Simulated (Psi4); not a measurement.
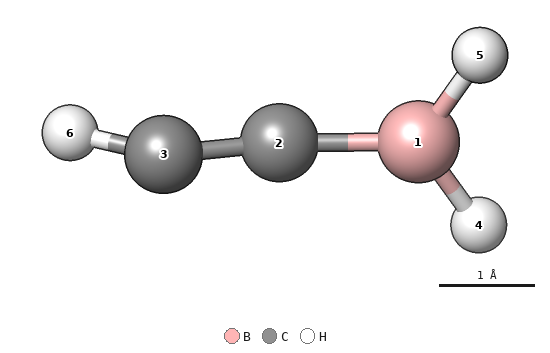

Fig. 1: The structure (ball-and-stick view, seen at a tilt; atoms are numbered from 1 in the order of the input). Bond lengths as drawn: B–C 1.46 Å, B–H 1.22 Å, C–C 1.25 Å and C–H 1.08 Å.

**Property calculation of C2H3B (charge −1)**

- system: C2H3B, charge −1, multiplicity 2, SMILES [BH2-]C#C
- method: HF/6-31G, UHF (Psi4 1.11)

The geometry comes from this level: GFN2-xTB.

### Input (calc.inp)
```
memory 1600 mb

molecule {
  -1 2
  B     -0.791940     0.490860    -0.562860
  C      0.278910    -0.170930     0.184940
  C      1.317630    -0.705910     0.621920
  H     -1.626060    -0.143190    -1.186300
  H     -0.929720     1.701840    -0.551890
  H      1.751180    -1.172680     1.494200
  units angstrom
  symmetry c1
}

set basis 6-31G
set reference uhf
set puream true
set scf_type pk
set maxiter 150

e_tot, wfn = energy('hf', return_wfn=True)
oeprop(wfn, 'DIPOLE', 'QUADRUPOLE', 'MULLIKEN_CHARGES', 'LOWDIN_CHARGES')
```

Launched with:
```bash
psi4 calc.inp calc.out -n 1
```

### What the program printed
```
Psi4 1.11 release

   => Loading Basis Set <=

    Name: 6-31G
    Role: ORBITAL
    Keyword: BASIS

         ---------------------------------------------------------
                                   SCF
                              UHF Reference
                        1 Threads,   1525 MiB Core
         ---------------------------------------------------------

  ==> Geometry <==

    Molecular point group: c1
    Full point group: C1

    Geometry (in Angstrom), charge = -1, multiplicity = 2:

       Center              X                  Y                   Z               Mass
    ------------   -----------------  -----------------  -----------------  -----------------
         B           -1.045113041167     0.615201741164    -0.648042390468    11.009305360000
         C            0.025736958833    -0.046588258836     0.099757609532    12.000000000000
         C            1.064456958833    -0.581568258836     0.536737609532    12.000000000000
         H           -1.879233041167    -0.018848258836    -1.271482390468     1.007825032230
         H           -1.182893041167     1.826181741164    -0.637072390468     1.007825032230
         H            1.498006958833    -1.048338258836     1.409017609532     1.007825032230

  Running in c1 symmetry.

  Rotational constants: A =      6.69179  B =      0.30288  C =      0.29336 [cm^-1]
  Rotational constants: A = 200614.79332  B =   9080.13824  C =   8794.73090 [MHz]
  Nuclear repulsion =   46.447729646000546

  Charge       = -1
  Multiplicity = 2
  Electrons    = 21
  Nalpha       = 11
  Nbeta        = 10

  ==> Algorithm <==

  SCF Algorithm Type is PK.
  DIIS enabled.
  MOM disabled.
  Fractional occupation disabled.
  Guess Type is SAD.
  Energy threshold   = 1.00e-06
  Density threshold  = 1.00e-06
  Integral threshold = 1.00e-12

  ==> Primary Basis <==

  Basis Set: 6-31G
    Blend: 6-31G
    Number of shells: 21
    Number of basis functions: 33
    Number of Cartesian functions: 33
    Spherical Harmonics?: true
    Max angular momentum: 1

  ==> Integral Setup <==

  Using in-core PK algorithm.
   Calculation information:
      Number of atoms:                   6
      Number of AO shells:              21
      Number of primitives:             54
      Number of atomic orbitals:        33
      Number of basis functions:        33

      Integral cutoff                 1.00e-12
      Number of threads:                 1

  Performing in-core PK
  Using 315282 doubles for integral storage.
  We computed 26080 shell quartets total.
  Whereas there are 26796 unique shell quartets.

  ==> DiskJK: Disk-Based J/K Matrices <==

    J tasked:                  Yes
    K tasked:                  Yes
    wK tasked:                  No
    Memory [MiB]:             1144
    Schwarz Cutoff:          1E-12

  Minimum eigenvalue in the overlap matrix is 3.0693107055E-03.
  Reciprocal condition number of the overlap matrix is 7.4957524780E-04.
    Using symmetric orthogonalization.

  ==> Pre-Iterations <==

  SCF Guess: Superposition of Atomic Densities via on-the-fly atomic UHF (no occupation information).

   -------------------------
    Irrep   Nso     Nmo
   -------------------------
     A         33      33
   -------------------------
    Total      33      33
   -------------------------

  ==> Iterations <==

                        Total Energy        Delta E     RMS |[F,P]|

   @UHF iter SAD:  -100.88567700058191   -1.00886e+02   0.00000e+00
   @UHF iter   1:  -101.92868278256937   -1.04301e+00   9.79779e-03 DIIS/ADIIS
   @UHF iter   2:  -102.00039706860403   -7.17143e-02   4.62215e-03 DIIS/ADIIS
   @UHF iter   3:  -102.01461626349928   -1.42192e-02   1.34996e-03 DIIS/ADIIS
   @UHF iter   4:  -102.01693046318800   -2.31420e-03   7.91598e-04 DIIS/ADIIS
   @UHF iter   5:  -102.01860170918359   -1.67125e-03   5.34348e-04 DIIS/ADIIS
   @UHF iter   6:  -102.01980259507393   -1.20089e-03   3.96340e-04 DIIS/ADIIS
   @UHF iter   7:  -102.02093714558073   -1.13455e-03   2.97645e-04 DIIS/ADIIS
   @UHF iter   8:  -102.02189661990013   -9.59474e-04   1.90505e-04 DIIS/ADIIS
   @UHF iter   9:  -102.02233632184166   -4.39702e-04   8.55640e-05 DIIS
   @UHF iter  10:  -102.02238449665853   -4.81748e-05   4.13105e-05 DIIS
   @UHF iter  11:  -102.02239799109353   -1.34944e-05   2.09508e-05 DIIS
   @UHF iter  12:  -102.02240012385008   -2.13276e-06   1.09509e-05 DIIS
   @UHF iter  13:  -102.02240110894496   -9.85095e-07   3.56114e-06 DIIS
   @UHF iter  14:  -102.02240116895739   -6.00124e-08   8.50659e-07 DIIS
  Energy and wave function converged.

  ==> Post-Iterations <==

   @Spin Contamination Metric:   2.514275311E-01
   @S^2 Expected:                7.500000000E-01
   @S^2 Observed:                1.001427531E+00
   @S   Expected:                5.000000000E-01
   @S   Observed:                5.000000000E-01

    Orbital Energies [Eh]
    ---------------------

    Alpha Occupied:

       1A    -11.011157     2A    -10.979240     3A     -7.318688
       4A     -0.797705     5A     -0.548695     6A     -0.450118
       7A     -0.290151     8A     -0.247225     9A     -0.229372
      10A     -0.159367    11A     -0.023037

    Alpha Virtual:

      12A      0.414996    13A      0.421337    14A      0.506225
      15A      0.529993    16A      0.559237    17A      0.666417
      18A      0.755847    19A      0.839377    20A      0.843453
      21A      0.864438    22A      0.917330    23A      1.023174
      24A      1.026083    25A      1.087704    26A      1.249940
      27A      1.284399    28A      1.410781    29A      1.452177
      30A      1.516547    31A      1.544095    32A      1.669347
      33A      1.739963

    Beta Occupied:

       1A    -10.997399     2A    -10.986086     3A     -7.306501
       4A     -0.786866     5A     -0.515440     6A     -0.424032
       7A     -0.293788     8A     -0.254364     9A     -0.162878
      10A     -0.135466

    Beta Virtual:

      11A      0.346077    12A      0.427592    13A      0.456741
      14A      0.519473    15A      0.540645    16A      0.583409
      17A      0.658413    18A      0.789119    19A      0.851371
      20A      0.852169    21A      0.929695    22A      0.942346
      23A      1.078279    24A      1.078600    25A      1.083802
      26A      1.252221    27A      1.257577    28A      1.417057
      29A      1.460071    30A      1.511571    31A      1.547875
      32A      1.674859    33A      1.745259

    Final Occupation by Irrep:
              A
    DOCC [    10 ]
    SOCC [     1 ]
    NA   [    11 ]
    NB   [    10 ]

  @UHF Final Energy:  -102.02240116895739

   => Energetics <=

    Nuclear Repulsion Energy =             46.4477296460005462
    One-Electron Energy =                -233.0226894484133027
    Two-Electron Energy =                  84.5525586334553765
    Total Energy =                       -102.0224011689573871

  UHF NO Occupations:
  HONO-2 :    9  A 1.9478949
  HONO-1 :   10  A 1.9299779
  HONO-0 :   11  A 1.0000000
  LUNO+0 :   12  A 0.0700221
  LUNO+1 :   13  A 0.0521051
  LUNO+2 :   14  A 0.0031267
  LUNO+3 :   15  A 0.0017268

Computation Completed

Properties will be evaluated at   0.000000,   0.000000,   0.000000 [a0]

Properties computed using the SCF density matrix

 Multipole Moments:

 ------------------------------------------------------------------------------------
     Multipole            Electronic (a.u.)      Nuclear  (a.u.)        Total (a.u.)
 ------------------------------------------------------------------------------------

 L = 1.  Multiply by 2.5417464519 to convert [e a0] to [Debye]
 Dipole X            :          1.2853972           -0.4696363            0.8157609
 Dipole Y            :         -0.7074344            0.1248444           -0.5825900
 Dipole Z            :          0.6471365            0.1497082            0.7968448
 Magnitude           :                                                    1.2805618

 ------------------------------------------------------------------------------------

	total time  =          1 seconds =       0.02 minutes

Properties will be evaluated at   0.000000,   0.000000,   0.000000 [a0]
OEProp: No title given, name of density matrix used for the following properties is 'SCF alpha density'

 Multipole Moments:

 ------------------------------------------------------------------------------------
     Multipole            Electronic (a.u.)      Nuclear  (a.u.)        Total (a.u.)
 ------------------------------------------------------------------------------------

 L = 1.  Multiply by 2.5417464519 to convert [e a0] to [Debye]
 Dipole X            :          1.2853972           -0.4696363            0.8157609
 Dipole Y            :         -0.7074344            0.1248444           -0.5825900
 Dipole Z            :          0.6471365            0.1497082            0.7968448
 Magnitude           :                                                    1.2805618

 L = 2.  Multiply by 1.3450342976 to convert [e a0^2] to [Debye ang]
 Quadrupole XX       :        -91.6233024           69.4160366          -22.2072658
 Quadrupole XY       :         40.1316604          -37.9656784            2.1659820
 Quadrupole XZ       :        -45.1500653           43.1510169           -1.9990484
 Quadrupole YY       :        -49.1819347           29.8863368          -19.2955979
 Quadrupole YZ       :         23.9827374          -23.2502689            0.7324686
 Quadrupole ZZ       :        -46.3988066           28.1967246          -18.2020820
 Traceless XX        :        -29.2219545           26.9163373           -2.3056172
 Traceless YY        :         13.2194132          -12.6133626            0.6060506
 Traceless ZZ        :         16.0025413          -14.3029747            1.6995666

 ------------------------------------------------------------------------------------
  Mulliken Charges: (a.u.)
   Center  Symbol    Alpha    Beta     Spin     Total
       1     B     3.10676  1.98808  1.11868 -0.09484
       2     C     2.56322  3.58306 -1.01984 -0.14628
       3     C     3.82276  2.59424  1.22852 -0.41700
       4     H     0.54062  0.67676 -0.13613 -0.21738
       5     H     0.54045  0.67658 -0.13613 -0.21703
       6     H     0.42618  0.48128 -0.05510  0.09253

   Total alpha = 11.00000, Total beta = 10.00000, Total charge = -1.00000

  Lowdin Charges: (a.u.)
   Center  Symbol    Alpha    Beta     Spin     Total
       1     B     3.13541  2.30319  0.83222 -0.43859
       2     C     2.73619  3.38445 -0.64826 -0.12064
       3     C     3.67497  2.70119  0.97378 -0.37616
       4     H     0.50643  0.57080 -0.06436 -0.07723
       5     H     0.50626  0.57068 -0.06442 -0.07694
       6     H     0.44074  0.46970 -0.02896  0.08956

  Total alpha = 11.00000, Total beta = 10.00000, Total charge = -1.00000

    Psi4 run time: 0:00:00.49
```

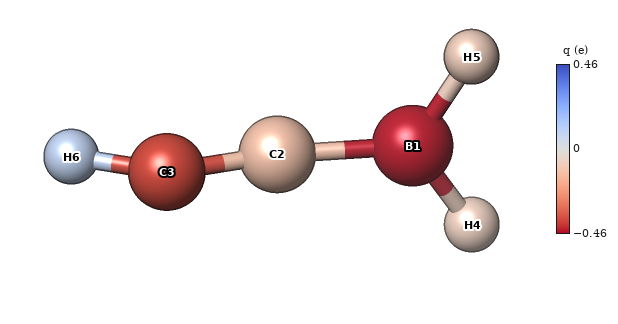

Fig. 2: Löwdin charges, as the colour of each atom (ball-and-stick view, seen at a tilt; atoms are numbered from 1 in the order of the input). By element: B −0.44, C −0.38 to −0.12 and H −0.08 to +0.09 e.

### Results in brief

```tsv
quantity	value
outcome	converged
total energy	−102.022401 hartree
basis functions	33
⟨S²⟩	1.001
hardware	1 thread of Intel Xeon (Granite Rapids), 64 GiB of memory available, shared host
wall time	1.2 s
peak memory	0.18 GiB
```

### Remarks

The record of the run, not the program, notes: spin contaminated. ⟨S²⟩ is 1.00 against 0.75 for a pure state: the solution is spin-contaminated.
